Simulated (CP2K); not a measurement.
# CH6SSi (SMILES [SiH3]CS), step by step

Aim: a geometry optimisation (PM6), then molecular dynamics (PM6) of CH6SSi. 

The results are computed with CP2K 2026.2.

1 further run of the same task is left out (set aside as unsound or not needed).

## (1) The system as given

CH6SSi: 9 atoms, total charge 0, spin state singlet. SMILES: `[SiH3]CS`. The shape is that of a GFN2-xTB optimisation. This is one conformer, not always the lowest. The run starts from this shape.

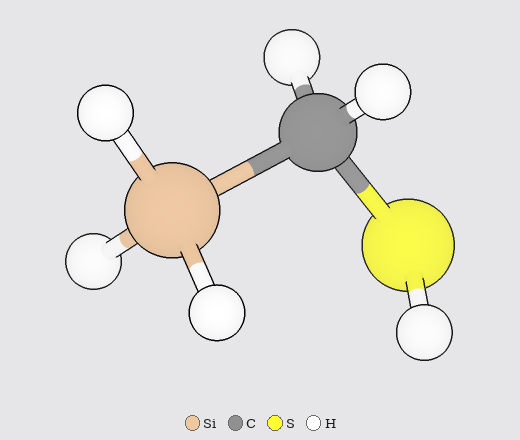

Viewed from a chosen angle; silicon light orange, carbon grey, sulfur yellow, hydrogen white.

## (2) A geometry optimisation at PM6 (run 1)

calc.inp reads:

```
&GLOBAL
   PROJECT calc
   RUN_TYPE GEO_OPT
   PRINT_LEVEL LOW
&END

&FORCE_EVAL
   METHOD QS
   &DFT
      &QS
         METHOD PM6
         EPS_DEFAULT 1.0E-10
         &SE
            &COULOMB
               CUTOFF [angstrom] 50
               RC_RANGE [angstrom] 0
            &END
            &EXCHANGE
               CUTOFF [angstrom] 50
               RC_RANGE [angstrom] 0
            &END
         &END
      &END
      &POISSON
         PERIODIC NONE
         POISSON_SOLVER ANALYTIC
      &END
      &SCF
         SCF_GUESS ATOMIC
         EPS_SCF 1.0E-07
         MAX_SCF 100
         &DIAGONALIZATION
            ALGORITHM STANDARD
         &END
         &MIXING
            METHOD DIRECT_P_MIXING
            ALPHA 0.4
         &END
      &END
      &PRINT
         &MOMENTS
            PERIODIC F
            REFERENCE COM
            MAX_MOMENT 1
         &END
         &MULLIKEN OFF
         &END
         &HIRSHFELD OFF
         &END
      &END
   &END
   &SUBSYS
      &CELL
         ABC 19 18.1 20.1
         PERIODIC NONE
      &END
      &COORD
         Si     8.668970     9.308340     9.245235
         C     10.456410     9.007170     9.833675
         S     10.495850     8.009010    11.364305
         H      8.029260     8.013080     9.035315
         H      8.737300    10.090990     8.012075
         H      7.978390    10.055300    10.299805
         H     11.021610     8.418920     9.113745
         H     11.011840     9.924770    10.021925
         H      9.703370     8.796480    12.087925
      &END
   &END
&END

&MOTION
   &GEO_OPT
      OPTIMIZER BFGS
      MAX_ITER 100
      MAX_FORCE 4.5E-04
      RMS_FORCE 3.0E-04
   &END
   &PRINT
      &TRAJECTORY
         &EACH
            GEO_OPT 1
         &END
      &END
      &FORCES ON
         &EACH
            GEO_OPT 1
         &END
      &END
      &RESTART OFF
      &END
      &RESTART_HISTORY OFF
      &END
   &END
&END
```

Run with:

```
$ OMP_NUM_THREADS=1 cp2k.psmp calc.inp > calc.out
```

The program printed:

```text
CP2K| version string:                                       CP2K version 2026.2
 CP2K| Input file name                                                  calc.inp

 GLOBAL| Basis set file name                                           BASIS_SET
 GLOBAL| Potential file name                                           POTENTIAL
 GLOBAL| Coordinate file name                                      __STD_INPUT__
 GLOBAL| Method name                                                        CP2K
 GLOBAL| Project name                                                       calc
 GLOBAL| Run type                                                        GEO_OPT
 GLOBAL| FFT library                                                       FFTW3
 GLOBAL| Diagonalization library                                       ScaLAPACK
 GLOBAL| Global print level                                                  LOW
 GLOBAL| Total number of message passing processes                             1
 GLOBAL| Number of threads for this process                                    1
 GLOBAL| CPU model name                                                  UNKNOWN

 GENERATE|  Preliminary Number of Bonds generated:                             0
 GENERATE|  Achieved consistency in connectivity generation.

                                   2008 - 2015

 SEMIEMPIRICAL|                             Coulomb Integral cutoff/taper values
 SEMIEMPIRICAL| Cutoff [a.u.]                                             94.486
 SEMIEMPIRICAL| Taper  [a.u.]                                             94.486
 SEMIEMPIRICAL| Range  [a.u.]                                              0.000

 SEMIEMPIRICAL|                            Exchange Integral cutoff/taper values
 SEMIEMPIRICAL| Cutoff [a.u.]                                             94.486
 SEMIEMPIRICAL| Taper  [a.u.]                                             94.486
 SEMIEMPIRICAL| Range  [a.u.]                                              0.000

 TOTAL NUMBERS AND MAXIMUM NUMBERS

  Total number of            - Atomic kinds:                                   4
                             - Atoms:                                          9
                             - Shell sets:                                    14
                             - Shells:                                        14
                             - Primitive Cartesian functions:                 84
                             - Cartesian basis functions:                     30
                             - Spherical basis functions:                     28

  Maximum angular momentum of the orbital basis functions:                     2

 SCF PARAMETERS         Density guess:                                    ATOMIC
                        --------------------------------------------------------
                        max_scf:                                             100
                        max_scf_history:                                       0
                        max_diis:                                              4
                        --------------------------------------------------------
                        eps_scf:                                        1.00E-07
                        eps_scf_history:                                0.00E+00
                        eps_diis:                                       1.00E-01
                        eps_eigval:                                     1.00E-05
                        --------------------------------------------------------
                        level_shift [a.u.]:                             0.000000
                        --------------------------------------------------------
                        Mixing method:                           DIRECT_P_MIXING
                        --------------------------------------------------------
                        No outer SCF

 BFGS| Use rational function optimization for step estimation:                NO
 BFGS| Use model Hessian for initial guess:                                  YES
 BFGS| Restart Hessian:                                                       NO
 BFGS| Trust radius:                                                       0.472

 *******************************************************************************
 ***                     STARTING GEOMETRY OPTIMIZATION                      ***
 ***                                   BFGS                                  ***
 *******************************************************************************

 Extrapolation method: initial_guess

 Number of electrons:                                                         20
 Number of occupied orbitals:                                                 10
 Number of molecular orbitals:                                                10

 Number of orbital functions:                                                 28
 Number of independent orbital functions:                                     28

 SCF WAVEFUNCTION OPTIMIZATION

[... 56 lines left out ...]
 SE_DIPOLE| Moment [a.u.]           0.24311698      -0.51604017       0.34152101
[... 67 lines left out ...]
 SE_DIPOLE| Moment [Debye]          0.36616494      -1.31612549       0.75057960
[... 30 lines left out ...]
 OPT| RMS gradient is converged                                               NO
[... 79 lines left out ...]
 OPT| Convergence limit for maximum step size                       0.0030000000
[... 71 lines left out ...]
  Total energy [eV]:                                         -451.61742919442611
[... 29 lines left out ...]
 OPT| RMS step size is converged                                              NO
[... 63 lines left out ...]
 SE_DIPOLE| Moment [a.u.]           0.08398166      -0.51180181       0.25981996
[... 30 lines left out ...]
 OPT| Convergence limit for RMS gradient                            0.0003000000
[... 78 lines left out ...]
 OPT| Total energy [hartree]                                      -16.5967374741
[... 75 lines left out ...]
  *** SCF run converged in    31 steps ***
[... 35 lines left out ...]
 OPT| Convergence limit for RMS step size                           0.0015000000
[... 64 lines left out ...]
 SE_DIPOLE| Dipole type                                             non-periodic
[... 28 lines left out ...]
 OPT| Maximum gradient is converged                                           NO
[... 76 lines left out ...]
 SE_DIPOLE| Derivative [a.u.]       0.00000000       0.00000000       0.00000000
[... 48 lines left out ...]
  Step     Update method      Time    Convergence         Total energy    Change
[... 72 lines left out ...]
 OPT| Maximum step size is converged                                          NO
[... 78 lines left out ...]
  Heat of formation [kcal/mol]:                                -5.43364044679499
[... 29 lines left out ...]
 OPT| Convergence limit for maximum gradient                        0.0004500000
[... 76 lines left out ...]
 SE_DIPOLE| Moment [Debye]         -0.29276834      -1.34126866       0.29327711
[... 30 lines left out ...]
 OPT| RMS gradient is converged                                               NO
[... 79 lines left out ...]
 OPT| Convergence limit for maximum step size                       0.0030000000
[... 68 lines left out ...]
  Total energy [eV]:                                         -451.65293225804049
[... 29 lines left out ...]
 OPT| RMS step size is converged                                              NO
[... 67 lines left out ...]
 SE_DIPOLE| Moment [a.u.]          -0.30271784      -0.49537981      -0.03291875
[... 30 lines left out ...]
 OPT| Convergence limit for RMS gradient                            0.0003000000
[... 71 lines left out ...]
 OPT| Total energy [hartree]                                      -16.5980241169
[... 72 lines left out ...]
  *** SCF run converged in    28 steps ***
[... 35 lines left out ...]
 OPT| Convergence limit for RMS step size                           0.0015000000
[... 79 lines left out ...]
 SE_DIPOLE| Dipole type                                             non-periodic
[... 28 lines left out ...]
 OPT| Maximum gradient is converged                                           NO
[... 64 lines left out ...]
 SE_DIPOLE| Derivative [a.u.]       0.00000000       0.00000000       0.00000000
[... 48 lines left out ...]
  Step     Update method      Time    Convergence         Total energy    Change
[... 73 lines left out ...]
 OPT| Maximum step size is converged                                          NO
[... 67 lines left out ...]
  Heat of formation [kcal/mol]:                                -5.94792418897251
[... 29 lines left out ...]
 OPT| Convergence limit for maximum gradient                        0.0004500000
[... 72 lines left out ...]
 SE_DIPOLE| Moment [Debye]         -0.77696274      -1.24922772      -0.06025628
[... 30 lines left out ...]
 OPT| RMS gradient is converged                                              YES
[... 86 lines left out ...]
 OPT| Convergence limit for maximum step size                       0.0030000000
[... 74 lines left out ...]
  Total energy [eV]:                                         -451.65897713851206
[... 29 lines left out ...]
 OPT| RMS step size is converged                                              NO
[... 61 lines left out ...]
 SE_DIPOLE| Moment [a.u.]          -0.30978923      -0.49054474      -0.02421724
[... 30 lines left out ...]
 OPT| Convergence limit for RMS gradient                            0.0003000000
[... 74 lines left out ...]
 OPT| Total energy [hartree]                                      -16.5981639877
[... 3 lines left out ...]
 OPT| Step size                                                     0.0022148279
 OPT| Trust radius                                                  0.4724315332
 OPT| Decrease in energy                                                     YES
 OPT| Used time [s]                                                        0.044
 OPT|
 OPT| Maximum step size                                             0.0022148279
 OPT| Convergence limit for maximum step size                       0.0030000000
 OPT| Maximum step size is converged                                         YES
 OPT|
 OPT| RMS step size                                                 0.0010566354
 OPT| Convergence limit for RMS step size                           0.0015000000
 OPT| RMS step size is converged                                             YES
 OPT|
 OPT| Maximum gradient                                              0.0000997290
 OPT| Convergence limit for maximum gradient                        0.0004500000
 OPT| Maximum gradient is converged                                          YES
 OPT|
 OPT| RMS gradient                                                  0.0000306947
 OPT| Convergence limit for RMS gradient                            0.0003000000
 OPT| RMS gradient is converged                                              YES
 OPT| **************************************************************************
 OPT| Estimated peak process memory after this step [MiB]                    139

 *******************************************************************************
 ***                    GEOMETRY OPTIMIZATION COMPLETED                      ***
 *******************************************************************************

 write_final_structure: Optimization converged, writing XYZ file gladly:
  calc-FINAL-1_30.xyz

 write_final_structure: Optimization converged, writing CIF file gladly:
  calc-FINAL-1_30.cif

 write_final_structure: Done!

                    Reevaluating energy at the minimum

 Extrapolation method: ASPC

 Number of electrons:                                                         20
 Number of occupied orbitals:                                                 10
 Number of molecular orbitals:                                                10

 Number of orbital functions:                                                 28
 Number of independent orbital functions:                                     28

 SCF WAVEFUNCTION OPTIMIZATION

  Step     Update method      Time    Convergence         Total energy    Change
  ------------------------------------------------------------------------------
     1 P_Mix/Diag. 0.40E+00    0.0     0.00159791       -16.5981588547 -1.66E+01
     2 P_Mix/Diag. 0.40E+00    0.0     0.00130401       -16.5981600134 -1.16E-06
     3 DIIS/Diag.  0.13E-03    0.0     0.00225437       -16.5981609979 -9.84E-07
     4 DIIS/Diag.  0.34E-04    0.0     0.00007332       -16.5981639297 -2.93E-06
     5 DIIS/Diag.  0.42E-04    0.0     0.00005010       -16.5981638962  3.35E-08
     6 DIIS/Diag.  0.37E-04    0.0     0.00038672       -16.5981639169 -2.07E-08
     7 DIIS/Diag.  0.80E-05    0.0     0.00005704       -16.5981639859 -6.90E-08
     8 DIIS/Diag.  0.42E-05    0.0     0.00004088       -16.5981639872 -1.32E-09
     9 DIIS/Diag.  0.17E-05    0.0     0.00001134       -16.5981639876 -3.81E-10
    10 DIIS/Diag.  0.11E-05    0.0     0.00000308       -16.5981639876 -3.43E-11
    11 DIIS/Diag.  0.91E-06    0.0     0.00000386       -16.5981639876 -6.08E-12
    12 DIIS/Diag.  0.68E-06    0.0     0.00000223       -16.5981639876 -6.03E-12
    13 DIIS/Diag.  0.53E-06    0.0     0.00000438       -16.5981639876 -1.68E-12
    14 DIIS/Diag.  0.24E-06    0.0     0.00000208       -16.5981639876 -3.23E-12
    15 DIIS/Diag.  0.96E-07    0.0     0.00000336       -16.5981639877 -6.25E-13
    16 DIIS/Diag.  0.31E-06    0.0     0.00000110       -16.5981639876  1.06E-12
    17 DIIS/Diag.  0.24E-06    0.0     0.00000087       -16.5981639876 -4.97E-13
    18 DIIS/Diag.  0.18E-06    0.0     0.00000014       -16.5981639877 -3.38E-13
    19 DIIS/Diag.  0.17E-06    0.0     0.00000026       -16.5981639877 -8.88E-14
    20 DIIS/Diag.  0.18E-06    0.0     0.00000038       -16.5981639877  8.88E-14
    21 DIIS/Diag.  0.16E-06    0.0     0.00000023       -16.5981639877 -1.28E-13
    22 DIIS/Diag.  0.14E-06    0.0     0.00000010       -16.5981639877 -6.04E-14
    23 DIIS/Diag.  0.13E-06    0.0     0.00000009       -16.5981639877 -1.07E-14

  *** SCF run converged in    23 steps ***

  Core-core repulsion energy [eV]:                            897.43891399347694
  Core Hamiltonian energy [eV]:                              -683.50358856192338
  Two-electron integral energy [eV]:                        -1331.18867402714523
  Electronic energy [eV]:                                   -1349.09792557549599

  Total energy [eV]:                                         -451.65901158201899

  Atomic reference energy [eV]:                               451.40085564624565
  Heat of formation [kcal/mol]:                                -5.95321777666175

 SE_DIPOLE| Dipole type                                             non-periodic
 SE_DIPOLE| Moment [a.u.]          -0.30906011      -0.49091957      -0.02355467
 SE_DIPOLE| Moment [Debye]         -0.78555236      -1.24779297      -0.05986999
 SE_DIPOLE| Derivative [a.u.]       0.00000000       0.00000000       0.00000000

 ENERGY| Total FORCE_EVAL ( QS ) energy [hartree]            -16.598163987650210

 MEMORY| Estimated peak process memory [MiB]                                 139

 -------------------------------------------------------------------------------
 -                                                                             -
 -                                T I M I N G                                  -
 -                                                                             -
 -------------------------------------------------------------------------------
 SUBROUTINE                       CALLS  ASD         SELF TIME        TOTAL TIME
                                MAXIMUM       AVERAGE  MAXIMUM  AVERAGE  MAXIMUM
 CP2K                                 1  1.0    0.003    0.003    1.470    1.470
 cp_geo_opt                           1  2.0    0.000    0.000    1.462    1.462
 geoopt_bfgs                          1  3.0    0.007    0.007    1.462    1.462
 cp_eval_at                          32  4.0    0.004    0.004    1.434    1.434
 qs_forces                           31  5.0    0.002    0.002    1.397    1.397
 qs_energies                         32  6.0    0.001    0.001    1.358    1.358
 scf_env_do_scf                      32  7.0    0.001    0.001    1.288    1.288
 scf_env_do_scf_inner_loop          956  8.0    0.047    0.047    1.287    1.287
 qs_scf_new_mos                     956  9.0    0.008    0.008    0.815    0.815
 calculate_dm_sparse                987 10.0    0.002    0.002    0.432    0.432
 cp_dbcsr_plus_fm_fm_t              987 11.0    0.007    0.007    0.428    0.428
 rebuild_ks_matrix                  987  9.9    0.002    0.002    0.358    0.358
 build_se_fock_matrix               987 10.9    0.008    0.008    0.356    0.356
 qs_ks_update_qs_env                956  9.0    0.003    0.003    0.343    0.343
 dbcsr_multiply_generic             987 12.0    0.026    0.026    0.341    0.341
 -------------------------------------------------------------------------------

 -------------------------------------------------------------------------------
```

Wall time 1.7 s (1 thread of Arm Neoverse V1, shared host).

The path in brief:

```csv
step,energy from the first frame kept (eV),largest force (eV/Å)
1,0.0000,0.6463
3,-0.0179,0.0816
5,-0.0207,0.0841
7,-0.0257,0.5137
9,-0.0371,0.1376
11,-0.0418,0.0858
13,-0.0352,0.9223
15,-0.0486,0.1191
17,-0.0518,0.0799
19,-0.0484,0.7283
21,-0.0568,0.0760
23,-0.0584,0.0689
25,-0.0593,0.0632
27,-0.0595,0.0118
29,-0.0595,0.0129
31,-0.0595,0.0052
```

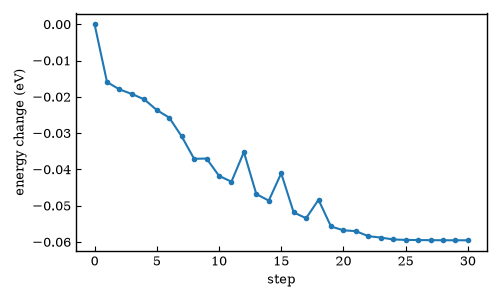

Energy along the run.

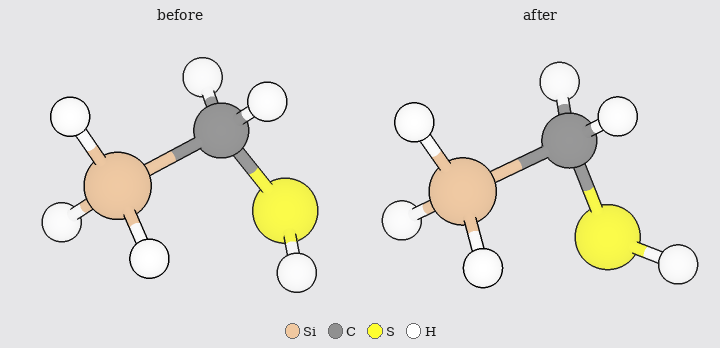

Before and after, at one scale.

After the run. Bond lengths: Si1–C2 1.875 Å, C2–S3 1.806 Å, Si1–H4 1.481 Å, Si1–H5 1.481 Å, Si1–H6 1.481 Å, C2–H7 1.111 Å, C2–H8 1.105 Å, S3–H9 1.348 Å. Some angles: Si1–C2–S3 97.7°, Si1–C2–H7 115.1°, Si1–C2–H8 115.4°, S3–C2–H7 109.9°, S3–C2–H8 114.4°, C2–Si1–H4 111.4°, C2–Si1–H5 108.8°, C2–Si1–H6 110.8°, C2–S3–H9 100.9°, H7–C2–H8 104.5°.

(Part 1 of 2 ends here.)
